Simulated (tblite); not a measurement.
# Geometry relaxation, with input and output: C4H10BF3Si2

C4H10BF3Si2, computed with GFN2-xTB geometry optimisation, gas phase (tblite 0.8.0).

It belongs to a series of runs on one base structure; here: H on Si replaced by BF2.

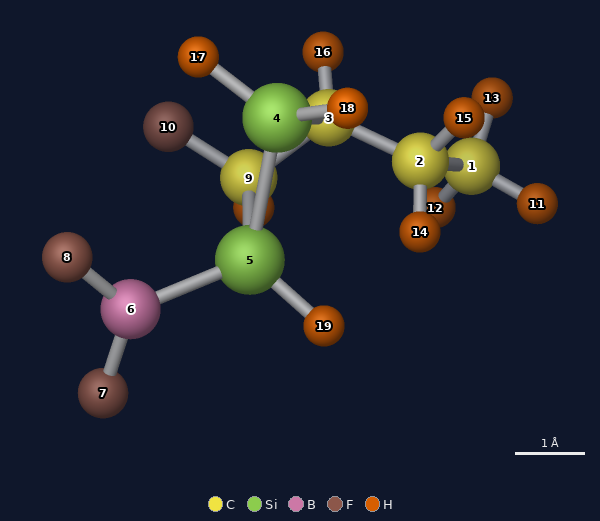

*The input geometry (ball-and-stick view, seen at a tilt; atoms are numbered from 1 in the order of the input).*

**Summary**

```csv
quantity,value
outcome,converged
total energy,−887.2202 eV
hardware,"1 CPU thread, shared host"
wall time,3.8 s
peak memory,0.18 GiB
```

**Input file**
```
{"job": {"kind": "relax", "xc": "GFN2-xTB", "basis": "xTB"}, "charge": 0, "multiplicity": 1}
C      2.563300    -1.086800    -0.392600
C      1.551400    -0.125800     0.178800
C      0.687600     0.565400    -0.801700
Si    -0.488200     1.712400     0.104700
Si    -1.467000    -0.274200     0.323300
B     -3.404400    -0.256200     0.163400
F     -4.056500    -1.533100     0.048200
F     -4.121400     0.957900    -0.053200
C     -0.541100    -0.176200    -1.287400
F     -1.258700     0.650600    -2.140200
H      3.093500    -1.553500     0.478400
H      2.094900    -1.923400    -0.941500
H      3.346100    -0.567200    -0.965300
H      0.987200    -0.688500     0.954900
H      2.141900     0.679300     0.718300
H      1.171000     1.031700    -1.651900
H     -1.122500     2.640700    -0.814300
H      0.128900     2.258800     1.304400
H     -0.962000    -1.177400     1.335200
H     -0.349100    -1.123800    -1.793900
```

The first line tells a small driver script what to run in tblite; the rest is the geometry in Å.

Launch command:
```bash
OMP_NUM_THREADS=1 python <driver script> task.json out
```

**The program's output**
```
step      E/eV     max force
  0    -885.43304    3.387
  1    -886.10094    2.106
  2    -886.38762    1.736
  3    -886.49981    1.089
  4    -886.64772    1.020
  5    -886.69594    0.946
  6    -886.74556    0.499
  7    -886.78098    0.753
  8    -886.82327    0.866
  9    -886.85859    0.703
 10    -886.88950    0.450
 11    -886.91316    0.483
 12    -886.93117    0.417
 13    -886.94768    0.482
 14    -886.96248    0.284
 15    -886.97358    0.261
 16    -886.98618    0.305
 17    -887.00135    0.472
 18    -887.01744    0.472
 19    -887.03199    0.290
 20    -887.04181    0.218
 21    -887.04761    0.180
 22    -887.05303    0.231
 23    -887.05892    0.190
 24    -887.06528    0.224
 25    -887.07184    0.216
 26    -887.07733    0.181
 27    -887.08171    0.137
 28    -887.08523    0.148
 29    -887.08778    0.119
 30    -887.08991    0.130
 31    -887.09203    0.105
 32    -887.09415    0.103
 33    -887.09638    0.105
 34    -887.09866    0.102
 35    -887.10109    0.131
 36    -887.10394    0.122
 37    -887.10727    0.124
 38    -887.11066    0.148
 39    -887.11375    0.118
 40    -887.11646    0.152
 41    -887.11892    0.100
 42    -887.12127    0.098
 43    -887.12337    0.110
 44    -887.12512    0.129
 45    -887.12644    0.096
 46    -887.12761    0.072
 47    -887.12889    0.075
 48    -887.13026    0.106
 49    -887.13163    0.096
 50    -887.13304    0.099
 51    -887.13461    0.111
 52    -887.13637    0.110
 53    -887.13825    0.149
 54    -887.13995    0.096
 55    -887.14144    0.110
 56    -887.14289    0.082
 57    -887.14464    0.126
 58    -887.14610    0.096
 59    -887.14694    0.076
 60    -887.14757    0.075
 61    -887.14830    0.072
 62    -887.14927    0.101
 63    -887.15033    0.107
 64    -887.15114    0.062
 65    -887.15172    0.057
 66    -887.15223    0.054
 67    -887.15285    0.081
 68    -887.15345    0.067
 69    -887.15388    0.039
 70    -887.15415    0.037
 71    -887.15451    0.068
 72    -887.15504    0.093
 73    -887.15570    0.084
 74    -887.15636    0.059
 75    -887.15699    0.067
 76    -887.15773    0.073
 77    -887.15875    0.088
 78    -887.15985    0.087
 79    -887.16056    0.106
 80    -887.16072    0.148
 81    -887.16151    0.051
 82    -887.16197    0.049
 83    -887.16310    0.062
 84    -887.16378    0.061
 85    -887.16444    0.066
 86    -887.16513    0.067
 87    -887.16626    0.075
 88    -887.16710    0.075
 89    -887.16782    0.085
 90    -887.16843    0.086
 91    -887.16915    0.080
 92    -887.17036    0.116
 93    -887.17160    0.107
 94    -887.17303    0.079
 95    -887.17385    0.086
 96    -887.17463    0.083
 97    -887.17552    0.086
 98    -887.17663    0.075
 99    -887.17751    0.066
100    -887.17798    0.078
101    -887.17852    0.093
102    -887.17959    0.094
103    -887.18028    0.080
104    -887.18145    0.074
105    -887.18245    0.083
106    -887.18381    0.094
107    -887.18528    0.095
108    -887.18541    0.284
109    -887.18694    0.091
110    -887.18809    0.065
111    -887.18864    0.085
112    -887.18920    0.091
113    -887.18962    0.099
114    -887.19018    0.073
115    -887.19078    0.056
116    -887.19117    0.044
117    -887.19165    0.086
118    -887.19234    0.085
119    -887.19322    0.085
120    -887.19466    0.100
121    -887.19521    0.125
122    -887.19597    0.062
123    -887.19668    0.072
124    -887.19713    0.052
125    -887.19747    0.071
126    -887.19792    0.046
127    -887.19829    0.035
128    -887.19847    0.033
129    -887.19870    0.032
130    -887.19897    0.038
131    -887.19920    0.039
132    -887.19944    0.068
133    -887.19971    0.042
134    -887.20027    0.046
135    -887.20053    0.037
136    -887.20080    0.030
137    -887.20097    0.035
138    -887.20116    0.031
139    -887.20140    0.042
140    -887.20168    0.045
141    -887.20200    0.042
142    -887.20239    0.053
143    -887.20290    0.052
144    -887.20353    0.074
145    -887.20421    0.059
146    -887.20486    0.066
147    -887.20564    0.074
148    -887.20641    0.074
149    -887.20769    0.068
150    -887.20920    0.078
151    -887.20972    0.090
152    -887.21041    0.071
153    -887.21069    0.080
154    -887.21114    0.057
155    -887.21155    0.058
156    -887.21228    0.067
157    -887.21267    0.058
158    -887.21304    0.067
159    -887.21340    0.056
160    -887.21372    0.052
161    -887.21403    0.035
162    -887.21434    0.034
163    -887.21459    0.027
164    -887.21478    0.028
165    -887.21493    0.028
166    -887.21503    0.027
167    -887.21511    0.028
168    -887.21518    0.020
169    -887.21524    0.022
170    -887.21531    0.027
171    -887.21541    0.027
172    -887.21555    0.029
173    -887.21574    0.039
174    -887.21602    0.049
175    -887.21640    0.054
176    -887.21684    0.061
177    -887.21724    0.052
178    -887.21754    0.040
179    -887.21775    0.036
180    -887.21792    0.030
181    -887.21806    0.034
182    -887.21821    0.033
183    -887.21833    0.037
184    -887.21843    0.038
185    -887.21851    0.025
186    -887.21863    0.022
187    -887.21870    0.020
188    -887.21880    0.023
189    -887.21890    0.021
190    -887.21901    0.026
191    -887.21913    0.029
192    -887.21925    0.032
193    -887.21938    0.024
194    -887.21951    0.024
195    -887.21963    0.020
196    -887.21972    0.025
197    -887.21980    0.028
198    -887.21987    0.024
199    -887.21993    0.015
200    -887.21998    0.016
201    -887.22004    0.019
202    -887.22009    0.019
203    -887.22012    0.018
204    -887.22014    0.013
205    -887.22015    0.008
```

**Trajectory as extended XYZ (Å, eV, eV/Å), 5 of the 206 frames kept, from step=0 to step=205**
```
20
Properties=species:S:1:pos:R:3:forces:R:3 step=0 energy=-885.43304
C     2.5633   -1.0868   -0.3926    1.0080  -1.0120   0.6210
C     1.5514   -0.1258    0.1788    1.2980   0.2340   1.1870
C     0.6876    0.5654   -0.8017   -0.9630   1.0350  -0.9170
Si   -0.4882    1.7124    0.1047    0.2950   2.6400   1.3570
Si   -1.4670   -0.2742    0.3233   -2.4730  -0.3600   1.5420
B    -3.4044   -0.2562    0.1634   -2.1870  -0.4860  -1.0720
F    -4.0565   -1.5331    0.0482    0.6820   3.1860   0.3000
F    -4.1214    0.9579   -0.0532    1.1340  -3.1460   0.5340
C    -0.5411   -0.1762   -1.2874    1.0000  -1.9890  -1.0420
F    -1.2587    0.6506   -2.1402    0.0450  -0.3700  -0.2800
H     3.0935   -1.5535    0.4784   -0.2870   0.2310  -0.7100
H     2.0949   -1.9234   -0.9415    0.3050   0.6420  -0.0090
H     3.3461   -0.5672   -0.9653   -0.5460  -0.3440  -0.1330
H     0.9872   -0.6885    0.9549    0.2320   0.5940  -0.5670
H     2.1419    0.6793    0.7183   -0.5520  -0.7820  -0.3520
H     1.1710    1.0317   -1.6519    0.7050  -0.2830  -0.0810
H    -1.1225    2.6407   -0.8143    0.0630   0.3070   0.1280
H     0.1289    2.2588    1.3044    0.1550   0.3730   0.0570
H    -0.9620   -1.1774    1.3352    0.0460  -0.4830   0.0840
H    -0.3491   -1.1238   -1.7939    0.0420   0.0140  -0.6480
20
Properties=species:S:1:pos:R:3:forces:R:3 step=51 energy=-887.13461
C     2.6110   -1.0288   -0.6084   -0.0160   0.0430   0.0440
C     1.7309   -0.0655    0.1861   -0.0230   0.0350  -0.0220
C     0.6415    0.5988   -0.6561    0.0000   0.0110   0.0240
Si   -0.4501    1.8397    0.3603    0.0470  -0.0100  -0.0130
Si   -1.7809   -0.0879    0.3288   -0.0400   0.0190  -0.0270
B    -3.6900   -0.2852   -0.1210    0.0280   0.0340   0.0210
F    -4.3722   -1.4034    0.0285    0.0050   0.0080  -0.0090
F    -4.4582    0.7299   -0.4670    0.0000  -0.0060  -0.0420
C    -0.4447   -0.4211   -1.0570    0.0270   0.0130   0.0410
F    -0.9727   -0.0903   -2.3022   -0.0340   0.0480  -0.0260
H     3.3598   -1.4746    0.0426    0.0130   0.0040  -0.0050
H     2.0216   -1.8344   -1.0421    0.0630   0.0590  -0.0150
H     3.1236   -0.4960   -1.4082   -0.0460  -0.0600   0.0060
H     1.2608   -0.5970    1.0189    0.0420   0.0210  -0.0320
H     2.3649    0.7203    0.6032    0.0020  -0.0320   0.0410
H     1.1158    1.0252   -1.5451   -0.0790  -0.0740  -0.0230
H    -0.7794    3.0325   -0.4307   -0.0200  -0.0450   0.0260
H     0.2022    2.3017    1.5906    0.0260  -0.0050  -0.0120
H    -1.4233   -1.0155    1.4250   -0.0050  -0.0300   0.0180
H    -0.0658   -1.4377   -1.1785    0.0100  -0.0320   0.0050
20
Properties=species:S:1:pos:R:3:forces:R:3 step=102 energy=-887.17959
C     2.6841   -0.8681   -0.8111   -0.0020   0.0090   0.0100
C     1.8406   -0.0146    0.1296   -0.0420   0.0110  -0.0100
C     0.5660    0.4977   -0.5394   -0.0340  -0.0050  -0.0020
Si   -0.4791    1.7125    0.5450    0.0070  -0.0300  -0.0100
Si   -1.8959   -0.1580    0.4695   -0.0140   0.0130  -0.0690
B    -3.6912   -0.1014   -0.3330   -0.0660   0.0030  -0.0070
F    -4.7158   -0.7997    0.1287    0.0550   0.0550  -0.0200
F    -4.0386    0.7183   -1.3071    0.0250  -0.0620   0.0660
C    -0.4621   -0.6337   -0.7733   -0.0050   0.0000   0.0280
F    -0.9251   -0.6000   -2.0867    0.0210  -0.0140   0.0110
H     3.5705   -1.2428   -0.3050    0.0210   0.0280   0.0010
H     2.1223   -1.7222   -1.1812   -0.0070   0.0090  -0.0010
H     2.9914   -0.2683   -1.6645    0.0590  -0.0420  -0.0290
H     1.5688   -0.5874    1.0202    0.0210  -0.0020  -0.0120
H     2.4358    0.8420    0.4541   -0.0060  -0.0090   0.0200
H     0.8411    0.9170   -1.5109    0.0070   0.0060   0.0070
H    -0.8248    2.9395   -0.1843    0.0000  -0.0100   0.0280
H     0.2253    2.1105    1.7690   -0.0060  -0.0110  -0.0120
H    -1.7937   -1.1003    1.6018   -0.0080   0.0170   0.0130
H    -0.0247   -1.6303   -0.6537   -0.0260   0.0340  -0.0120
20
Properties=species:S:1:pos:R:3:forces:R:3 step=154 energy=-887.21114
C     2.6503   -0.6918   -1.1196    0.0030   0.0140  -0.0020
C     1.9329    0.0979   -0.0299   -0.0010   0.0030   0.0000
C     0.4753    0.3859   -0.3768   -0.0020   0.0240   0.0040
Si   -0.4951    1.5391    0.8305    0.0100   0.0060  -0.0120
Si   -2.0483   -0.1887    0.5079    0.0220  -0.0260  -0.0170
B    -3.6138    0.0608   -0.6448   -0.0240  -0.0280   0.0260
F    -4.8536    0.0301   -0.1807    0.0420  -0.0010  -0.0160
F    -3.5574    0.3985   -1.9151   -0.0310   0.0350  -0.0330
C    -0.4385   -0.8593   -0.3830   -0.0040   0.0430   0.0100
F    -0.6575   -1.3178   -1.6775    0.0010  -0.0210   0.0310
H     3.6771   -0.9007   -0.8276    0.0040  -0.0150   0.0010
H     2.1452   -1.6366   -1.3048   -0.0040   0.0000  -0.0080
H     2.6663   -0.1266   -2.0500   -0.0120  -0.0150   0.0220
H     1.9699   -0.4549    0.9124    0.0140  -0.0070  -0.0010
H     2.4522    1.0471    0.1292   -0.0120  -0.0170  -0.0190
H     0.4484    0.8066   -1.3873   -0.0030  -0.0080   0.0070
H    -0.6440    2.9078    0.3204   -0.0010  -0.0090   0.0030
H     0.1753    1.6400    2.1304   -0.0010   0.0030   0.0120
H    -2.3158   -1.0249    1.6930   -0.0010  -0.0190  -0.0040
H     0.0259   -1.7019    0.1413    0.0010   0.0370  -0.0040
20
Properties=species:S:1:pos:R:3:forces:R:3 step=205 energy=-887.22015
C     2.5935   -0.7173   -1.1629    0.0020   0.0040   0.0020
C     1.9432    0.1430   -0.0844    0.0030   0.0040   0.0040
C     0.4629    0.3955   -0.3515    0.0010   0.0030   0.0010
Si   -0.4930    1.5326    0.8810   -0.0010  -0.0040   0.0010
Si   -2.0574   -0.1842    0.5252    0.0010   0.0080  -0.0010
B    -3.5535    0.0847   -0.7163    0.0080   0.0000  -0.0010
F    -4.8120   -0.1459   -0.3848   -0.0060  -0.0010   0.0050
F    -3.4391    0.6350   -1.9085    0.0000   0.0040  -0.0020
C    -0.4158   -0.8685   -0.2840    0.0000   0.0020  -0.0030
F    -0.5835   -1.4524   -1.5342   -0.0010  -0.0050   0.0000
H     3.6325   -0.9225   -0.9143    0.0040  -0.0010  -0.0030
H     2.0709   -1.6649   -1.2654    0.0040  -0.0010  -0.0010
H     2.5629   -0.2082   -2.1239   -0.0070  -0.0010  -0.0010
H     2.0515   -0.3445    0.8881   -0.0020  -0.0040   0.0010
H     2.4611    1.1038   -0.0278    0.0000   0.0020   0.0010
H     0.3670    0.7983   -1.3649   -0.0010  -0.0040  -0.0020
H    -0.6281    2.9130    0.4022   -0.0010  -0.0050   0.0010
H     0.1759    1.5902    2.1849   -0.0020   0.0050  -0.0020
H    -2.4026   -1.0354    1.6791   -0.0010  -0.0010  -0.0010
H     0.0583   -1.6416    0.3300    0.0000  -0.0030  -0.0010
```

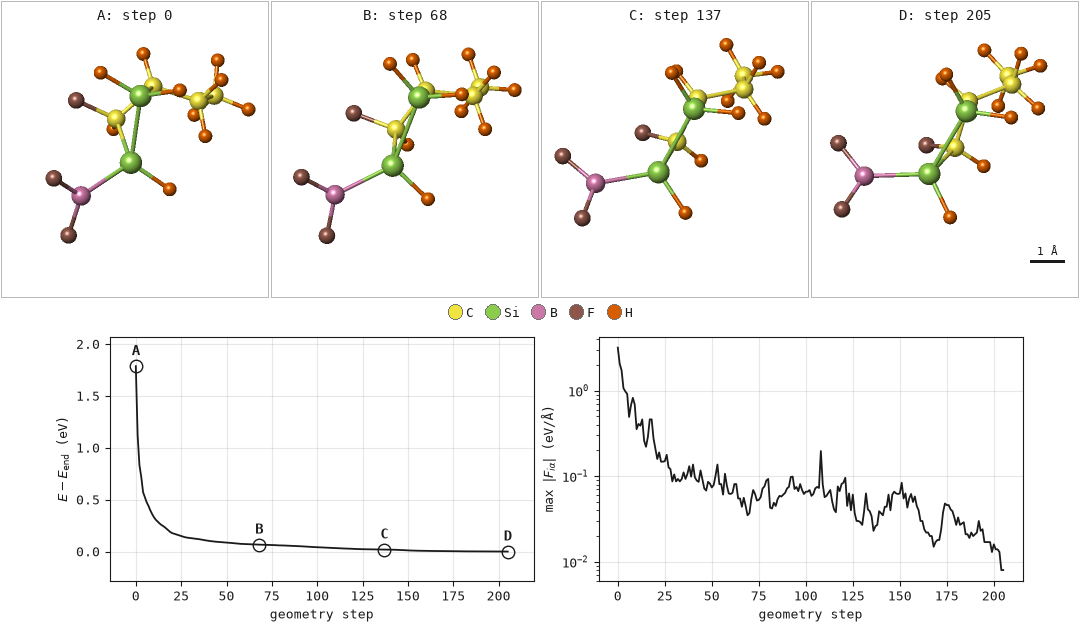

*Frames of the relaxation (ball-and-stick view, seen at a tilt) above the curves, on which the letters mark them (steps are counted from 0).*

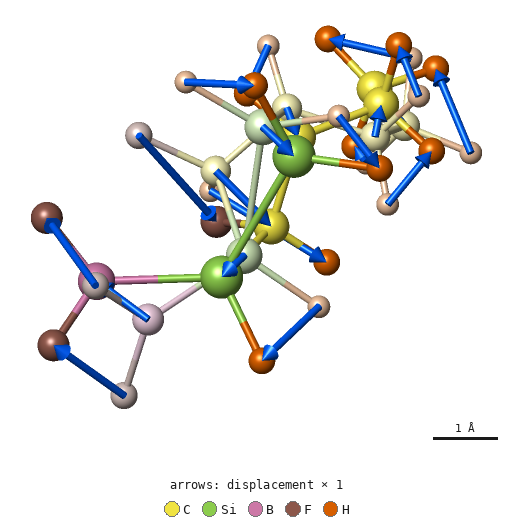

*Start (faint) and end (solid) with the displacements as blue arrows, at true length (ball-and-stick view, seen at a tilt). The two geometries are laid on each other by the best rigid fit.*

Over 205 geometry steps the energy falls by 1.787 eV. Largest force component: 3.2 eV/Å at the start, 0.008 eV/Å at the end. The atom that moves furthest after the best rigid fit is F10 (2.33 Å). Largest moves by element: F 2.33 Å, H 2.26 Å, C 1.23 Å, B 1.04 Å, Si 0.74 Å. Among the contacts that change: Si4–Si5 2.225 → 2.350 Å, B6–F7 1.438 → 1.322 Å, B6–F8 1.427 → 1.318 Å, Si5–C9 1.860 → 1.954 Å. Among the angles that change: Si4–C3–C9 86.9° → 100.0°, H17–Si4–H18 117.8° → 107.2°, C2–C3–H16 117.5° → 107.9°. (Atoms are counted from 1 in the order of the input.)

Hardware: one thread of Arm Neoverse N1. The machine was shared with other jobs.
